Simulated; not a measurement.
# Geometry relaxation, with input and output: CH4BCl3

The run: geometry relaxation of CH4BCl3. Method and program: UKS r2SCAN/6-31G.

The input holds or restrains some coordinates. It belongs to a series of runs on one base structure; here: pulled along the bonds that form and break, towards end A. Figures and captions count atoms from 1; the log counts them from 0 in places.

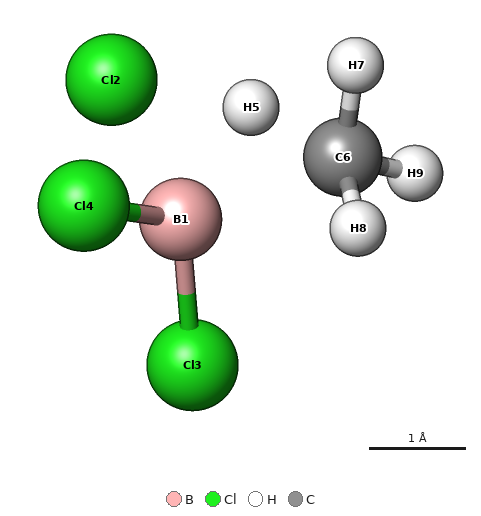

Figure 1. The input geometry (ball-and-stick view, seen at a tilt; atoms are numbered from 1 in the order of the input).

## Input
```yaml
crystal:
  periodic: [false, false, false]
  atoms:
    - { symbol: B, position_ang: [-0.4329, -0.7538, 0.2016] }
    - { symbol: Cl, position_ang: [-2.3309, 0.1937, -0.2784] }
    - { symbol: Cl, position_ang: [-0.1865, -2.0331, -0.976] }
    - { symbol: Cl, position_ang: [-0.4743, -1.121, 1.9188] }
    - { symbol: H, position_ang: [-0.6313, 0.6354, -0.2684] }
    - { symbol: C, position_ang: [0.757, 0.6346, -0.1343] }
    - { symbol: H, position_ang: [0.7331, 1.5423, 0.4661] }
    - { symbol: H, position_ang: [1.5916, 0.0509, 0.2473] }
    - { symbol: H, position_ang: [0.9742, 0.851, -1.1765] }
magnetization:
  spin_polarized: true
basis:
  gaussian: { orbitals: "6-31G" }
hamiltonian:
  xc: r2scan
relax:
  f_tol: 0.15
  max_steps: 25
  restrain:
    - { distance: [0, 5], at: 2.9, k: 30.0 }
    - { distance: [4, 1], at: 2.63, k: 30.0 }
    - { distance: [0, 1], at: 1.86, k: 30.0 }
    - { distance: [4, 5], at: 1.07, k: 30.0 }
```

Launched with:
```bash
dft run input.yaml --threads 2 --pin off --max-ram 3072MiB --backend cpu --events-out ev --progress --plain --runs-dir out
```

## Output
```
The last accepted step is kept in [file] (removed where the run ends without a failure and the disk answers)
Engine: dft, aarch64-unknown-linux-gnu
Functional definition: r2SCAN
  parameter k0 = 0.174
  parameter k1 = 0.065
  parameter a1 = 4.9479
  exchange = r2scan_x(k0 = k0, k1 = k1, a1 = a1)
  correlation = r2scan_c
849 factors; integrals over basis functions are off by at most 1.8e-4 eV
mean field evaluation 1: about -39337.6340 eV, gradient 2.5e1 eV
mean field evaluation 2: about -39335.7193 eV, gradient 3.0e1 eV
mean field evaluation 4: about -39340.7937 eV, gradient 1.1e0 eV
mean field evaluation 8: about -39340.7932 eV, gradient 1.5e-2 eV
mean field -39340.79324242 eV, -1445.7474855116 hartree, gradient 3.0e-5 eV, S^2 0.000000; 0 other end points of the search recorded, 0 dependent functions left out
the calculation of the forces begins
reference -39340.79325061 eV, -1445.7474858125 hartree; 33, 33 occupied and 32, 32 virtual orbitals, 849 factors
relax step   1: F+E_penalty+E_count = -39340.79324242 eV  Δ(F+E_penalty+E_count) = +0.000e0 eV  max|allowed force component| = 1.355e0 eV/Å  E_restraint = 30.77747963 eV  max|allowed force component, restraints' pulls added| = 3.618e1 eV/Å  Δτ_max = 0.0000 Å  (27 SCF iters, accepted)
  distance B 0 - C 5 = 1.8591 Å
  distance H 4 - Cl 1 = 1.7561 Å
  distance B 0 - Cl 1 = 2.1750 Å
  distance H 4 - C 5 = 1.3948 Å
these checks for a lower state are left out or cut short: starts, cluster_reference, orbital_swaps, neighbouring_geometries, increment
849 factors; integrals over basis functions are off by at most 1.9e-4 eV
mean field evaluation 16: about -39341.0797 eV, gradient 9.7e-1 eV
mean field -39341.08410626 eV, -1445.7581745604 hartree, gradient 6.4e-6 eV, S^2 0.000000; 0 other end points of the search recorded, 0 dependent functions left out
[... from here on the field's lines of each further geometry are left out, up to the last ...]
relax step   2: F+E_penalty+E_count = -39341.08410626 eV  Δ(F+E_penalty+E_count) = -2.909e-1 eV  max|allowed force component| = 2.036e0 eV/Å  E_restraint = 14.54199724 eV  max|allowed force component, restraints' pulls added| = 2.416e1 eV/Å  Δτ_max = 0.1997 Å  (33 SCF iters, accepted)
relax step   3: F+E_penalty+E_count = -39341.44888554 eV  Δ(F+E_penalty+E_count) = -3.648e-1 eV  max|allowed force component| = 2.688e0 eV/Å  E_restraint = 5.20372498 eV  max|allowed force component, restraints' pulls added| = 1.487e1 eV/Å  Δτ_max = 0.1950 Å  (30 SCF iters, accepted)
relax step   4: F+E_penalty+E_count = -39341.78947908 eV  Δ(F+E_penalty+E_count) = -3.406e-1 eV  max|allowed force component| = 2.284e0 eV/Å  E_restraint = 0.88660050 eV  max|allowed force component, restraints' pulls added| = 5.914e0 eV/Å  Δτ_max = 0.1933 Å  (31 SCF iters, accepted)
relax step   5: F+E_penalty+E_count = -39342.50553684 eV  Δ(F+E_penalty+E_count) = -7.161e-1 eV  max|allowed force component| = 6.913e-1 eV/Å  E_restraint = 0.02319759 eV  max|allowed force component, restraints' pulls added| = 7.588e-1 eV/Å  Δτ_max = 0.1949 Å  (29 SCF iters, accepted)
relax step   6: F+E_penalty+E_count = -39342.62215563 eV  Δ(F+E_penalty+E_count) = -1.166e-1 eV  max|allowed force component| = 1.183e0 eV/Å  E_restraint = 0.01822406 eV  max|allowed force component, restraints' pulls added| = 7.872e-1 eV/Å  Δτ_max = 0.1952 Å  (29 SCF iters, accepted)
relax step   7: F+E_penalty+E_count = -39342.69780122 eV  Δ(F+E_penalty+E_count) = -7.565e-2 eV  max|allowed force component| = 9.061e-1 eV/Å  E_restraint = 0.02087321 eV  max|allowed force component, restraints' pulls added| = 3.415e-1 eV/Å  Δτ_max = 0.2000 Å  (27 SCF iters, accepted)
relax step   8: F+E_penalty+E_count = -39342.70079071 eV  Δ(F+E_penalty+E_count) = -2.989e-3 eV  max|allowed force component| = 9.025e-1 eV/Å  E_restraint = 0.01560788 eV  max|allowed force component, restraints' pulls added| = 1.646e-1 eV/Å  Δτ_max = 0.1382 Å  (27 SCF iters, accepted)
the calculation of the forces begins
reference -39342.71040755 eV, -1445.8179400304 hartree; 33, 33 occupied and 32, 32 virtual orbitals, 849 factors
relax step   9: F+E_penalty+E_count = -39342.71039891 eV  Δ(F+E_penalty+E_count) = -9.608e-3 eV  max|allowed force component| = 9.143e-1 eV/Å  E_restraint = 0.01595122 eV  max|allowed force component, restraints' pulls added| = 6.122e-2 eV/Å  Δτ_max = 0.1530 Å  (27 SCF iters, accepted)
```

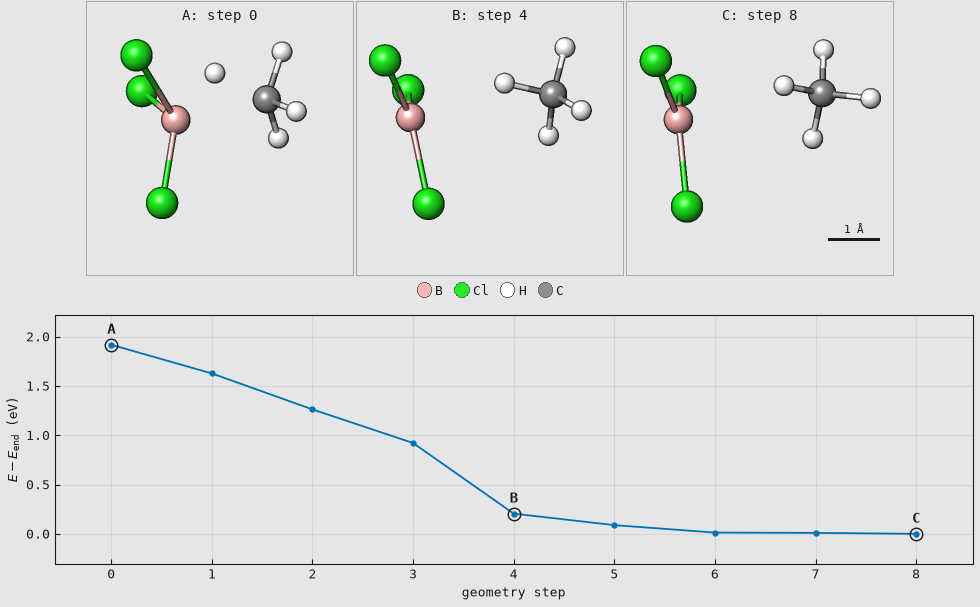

Figure 2. Frames of the restrained relaxation (ball-and-stick view, seen at a tilt) above the curves, on which the letters mark them (the first geometry is step 0 here and step 1 in the log).

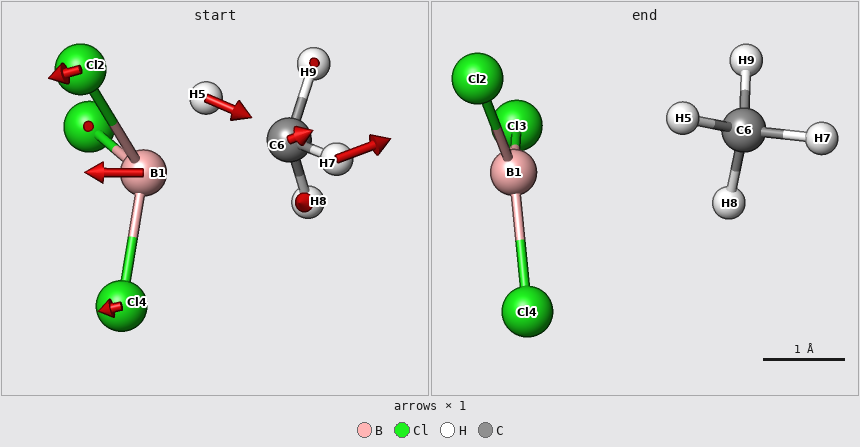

Figure 3. Before (left) and after (right) the restrained relaxation, at one scale (ball-and-stick view, seen at a tilt). The red arrows give the displacements, at true length. Over 8 geometry steps the energy falls by 1.917 eV. Largest force component: 1.4 eV/Å at the start, 0.91 eV/Å at the end. The largest move after the best rigid fit is that of H7, 0.77 Å. By element the largest moves are H 0.77 Å, B 0.75 Å, Cl 0.46 Å, C 0.36 Å. Distances before and after: B1–Cl2 2.175 → 1.834 Å, H5–C6 1.395 → 1.082 Å, B1–Cl3 1.756 → 1.778 Å, C6–H7 1.089 → 1.096 Å. New bonds form: H5–C6 (1.39 → 1.08 Å). Among the angles that change: Cl2–B1–Cl3 107.0° → 119.3°, H7–C6–H8 105.7° → 108.5°, H8–C6–H9 106.9° → 109.6°. (Atoms are counted from 1 in the order of the input.)

```
  distance B 0 - C 5 = 2.9136 Å
  distance H 4 - Cl 1 = 2.6346 Å
  distance B 0 - Cl 1 = 1.8335 Å
  distance H 4 - C 5 = 1.0824 Å
849 factors; integrals over basis functions are off by at most 1.6e-4 eV
mean field -39342.71039891 eV, -1445.8179397129 hartree, gradient 1.3e-5 eV, S^2 0.000000; 1 other end points of the search recorded, 0 dependent functions left out
the calculation of the forces begins
reference -39342.71040755 eV, -1445.8179400304 hartree; 33, 33 occupied and 32, 32 virtual orbitals, 849 factors
Total energy: -39342.71040755 eV, -1445.8179400304 hartree
Atom 0 at    -1.044325    -1.190412     0.223501 Å, force    -0.914342     0.117065    -0.146577 eV/Å
Atom 1 at    -2.509274    -0.195373    -0.251463 Å, force     0.519044    -0.488647     0.187278 eV/Å
Atom 2 at    -0.179839    -2.115184    -1.024876 Å, force     0.001045    -0.010490    -0.003755 eV/Å
Atom 3 at    -0.653269    -1.383325     1.949718 Å, force    -0.001855    -0.006509    -0.002262 eV/Å
Atom 4 at    -0.192312     1.030816     0.011607 Å, force    -0.214485     0.095047     0.072039 eV/Å
Atom 5 at     0.871278     0.967719    -0.179324 Å, force     0.647230     0.324736    -0.103571 eV/Å
Atom 6 at     1.328692     1.913387     0.134568 Å, force    -0.023375    -0.061224    -0.033317 eV/Å
Atom 7 at     1.333170     0.154846     0.384879 Å, force     0.007359     0.025932    -0.004071 eV/Å
Atom 8 at     1.045878     0.817527    -1.248410 Å, force    -0.020621     0.004088     0.034237 eV/Å
Dipole moment:     0.132325     0.057851    -0.005760 e Å
```

## Trajectory as extended XYZ (Å, eV, eV/Å), 9 frames, from step=1 to step=9
```
9
Properties=species:S:1:pos:R:3:forces:R:3 step=1 energy=-39340.79324
B    -0.4329   -0.7538    0.2016   -0.2650   1.3208  -0.4451
Cl   -2.3309    0.1937   -0.2784    0.0947   0.1266  -0.0538
Cl   -0.1865   -2.0331   -0.9760    0.3478  -0.9011  -0.9605
Cl   -0.4743   -1.1210    1.9188    0.1118  -0.1578   1.3551
H    -0.6313    0.6354   -0.2684    1.1114  -0.2649   0.2310
C     0.7570    0.6346   -0.1343   -1.2201   0.0572  -0.1870
H     0.7331    1.5423    0.4661   -0.1079   0.2152   0.1839
H     1.5916    0.0509    0.2473   -0.0075  -0.4263   0.1688
H     0.9742    0.8510   -1.1765   -0.0653   0.0303  -0.2926
9
Properties=species:S:1:pos:R:3:forces:R:3 step=2 energy=-39341.08411
B    -0.6122   -0.8364    0.2110   -1.6891   1.4875  -0.6455
Cl   -2.4223    0.1249   -0.2645    0.7891  -0.6597   0.2701
Cl   -0.1835   -2.0480   -0.9878    0.3232  -0.6292  -0.7117
Cl   -0.4744   -1.1263    1.9380    0.1453  -0.0999   1.0276
H    -0.4344    0.6681   -0.2608    2.0356  -1.0210   0.5442
C     0.8191    0.7356   -0.1612   -1.8073  -1.5367   0.2534
H     0.7367    1.5661    0.4749    0.4803   1.7801   0.6957
H     1.5900    0.0541    0.2457   -0.9162  -0.0706  -0.1051
H     0.9810    0.8618   -1.1951    0.6390   0.7494  -1.3287
9
Properties=species:S:1:pos:R:3:forces:R:3 step=3 energy=-39341.44889
B    -0.7920   -0.9115    0.2181   -1.7693   1.0618  -0.5339
Cl   -2.4831    0.0553   -0.2477    1.1870  -0.9660   0.4060
Cl   -0.1798   -2.0512   -0.9932    0.0723  -0.3094  -0.3737
Cl   -0.4720   -1.1259    1.9457   -0.0149  -0.0522   0.5514
H    -0.2682    0.6889   -0.2520    0.9301  -1.3506   0.5252
C     0.8799    0.8187   -0.1829   -1.4213  -2.6877   0.6730
H     0.7467    1.5956    0.4844    0.9364   2.6861   0.9694
H     1.5754    0.0545    0.2435   -1.0938   0.4090  -0.3250
H     0.9931    0.8756   -1.2157    1.1735   1.2089  -1.8924
9
Properties=species:S:1:pos:R:3:forces:R:3 step=4 energy=-39341.78948
B    -0.9680   -0.9908    0.2267   -0.8126   0.4830  -0.2566
Cl   -2.5338   -0.0215   -0.2279    1.0285  -0.8974   0.3685
Cl   -0.1844   -2.0506   -0.9955   -0.3301  -0.0015   0.0103
Cl   -0.4768   -1.1248    1.9479   -0.3163  -0.0363  -0.0098
H    -0.1418    0.6928   -0.2417   -0.5191  -1.3976   0.4008
C     0.9378    0.8771   -0.1965   -0.9977  -2.2841   0.6866
H     0.7808    1.6492    0.4963    1.2731   2.2468   0.4133
H     1.5572    0.0623    0.2376   -0.6775   0.5446  -0.3153
H     1.0289    0.9062   -1.2467    1.3518   1.3425  -1.2978
9
Properties=species:S:1:pos:R:3:forces:R:3 step=5 energy=-39342.50554
B    -1.0881   -1.0759    0.2429   -0.4362   0.0881  -0.0773
Cl   -2.6033   -0.1432   -0.1974    0.5581  -0.5065   0.2070
Cl   -0.2507   -2.0733   -0.9897   -0.2592  -0.0376   0.0384
Cl   -0.5423   -1.1513    1.9485   -0.2478  -0.0656  -0.0389
H    -0.1038    0.6345   -0.2162   -0.3591  -0.3252   0.0670
C     0.9450    0.9124   -0.2066   -0.3177  -0.4652   0.2147
H     0.9307    1.7700    0.4660    0.6551   0.4402  -0.4593
H     1.5477    0.1025    0.2205   -0.0929   0.1804  -0.0777
H     1.1651    1.0242   -1.2678    0.4998   0.6913   0.1263
9
Properties=species:S:1:pos:R:3:forces:R:3 step=6 energy=-39342.62216
B    -1.0512   -1.1037    0.2550   -1.1827  -0.6451   0.0884
Cl   -2.5871   -0.2033   -0.1816    0.6205  -0.1648   0.1109
Cl   -0.3562   -2.2336   -0.9546    0.1293   0.3496   0.0853
Cl   -0.6526   -1.3045    1.9941    0.1584   0.2401  -0.2385
H    -0.1215    0.7391   -0.2436   -0.2878   0.0176  -0.0264
C     0.9399    0.9669   -0.2219    0.4589   0.3426   0.0263
H     1.0672    1.8654    0.4065    0.0600  -0.2800  -0.2824
H     1.5003    0.1302    0.2048    0.0322   0.0946  -0.0281
H     1.2612    1.1435   -1.2583    0.0111   0.0454   0.2645
9
Properties=species:S:1:pos:R:3:forces:R:3 step=7 energy=-39342.69780
B    -1.0621   -1.1728    0.2627   -0.9061   0.0852  -0.1999
Cl   -2.5621   -0.2176   -0.1910    0.5512  -0.4609   0.1950
Cl   -0.2520   -2.1543   -0.9851   -0.0284   0.0295   0.0529
Cl   -0.5871   -1.2733    1.9735   -0.0073  -0.0298   0.0322
H    -0.1914    0.9247   -0.2177   -0.2316  -0.0609   0.0071
C     0.8912    0.9519   -0.2110    0.5423   0.3776  -0.0045
H     1.1849    1.8407    0.3560    0.0941  -0.0147  -0.0388
H     1.3358    0.0702    0.2541   -0.0558   0.0450  -0.0038
H     1.2429    1.0305   -1.2413    0.0416   0.0291  -0.0402
9
Properties=species:S:1:pos:R:3:forces:R:3 step=8 energy=-39342.70079
B    -1.0481   -1.1824    0.2443   -0.9025   0.0623  -0.1875
Cl   -2.5346   -0.2119   -0.2152    0.5356  -0.4682   0.1859
Cl   -0.2149   -2.1391   -1.0066   -0.0261   0.0402   0.0404
Cl   -0.6094   -1.3304    1.9623   -0.0078  -0.0174   0.0250
H    -0.2016    0.9996   -0.1183   -0.2960   0.0274   0.0500
C     0.8753    0.9638   -0.1977    0.6050   0.2085  -0.0206
H     1.2728    1.8709    0.2554    0.0831   0.1646   0.0290
H     1.3028    0.1075    0.3246   -0.0198  -0.0210   0.0080
H     1.1576    0.9220   -1.2486    0.0284   0.0036  -0.1302
9
Properties=species:S:1:pos:R:3:forces:R:3 step=9 energy=-39342.71040
B    -1.0443   -1.1904    0.2235   -0.9143   0.1171  -0.1466
Cl   -2.5093   -0.1954   -0.2515    0.5190  -0.4886   0.1873
Cl   -0.1798   -2.1152   -1.0249    0.0010  -0.0105  -0.0038
Cl   -0.6533   -1.3833    1.9497   -0.0019  -0.0065  -0.0023
H    -0.1923    1.0308    0.0116   -0.2145   0.0950   0.0720
C     0.8713    0.9677   -0.1793    0.6472   0.3247  -0.1036
H     1.3287    1.9134    0.1346   -0.0234  -0.0612  -0.0333
H     1.3332    0.1548    0.3849    0.0074   0.0259  -0.0041
H     1.0459    0.8175   -1.2484   -0.0206   0.0041   0.0342
```

## Summary

| quantity | value |
| --- | --- |
| outcome | converged under the restraints of the input |
| total energy | −39342.7104 eV |
| mean-field energy | −39342.7104 eV |
| largest force (length of the vector) at the end, held atoms and coordinates included | 0.933 eV/Å |
| hardware | 2 threads of Arm Neoverse V1, 24 GiB of memory available, shared host |
| wall time | 58 s (CPU time 1.9 min) |
| peak memory | 0.22 GiB |
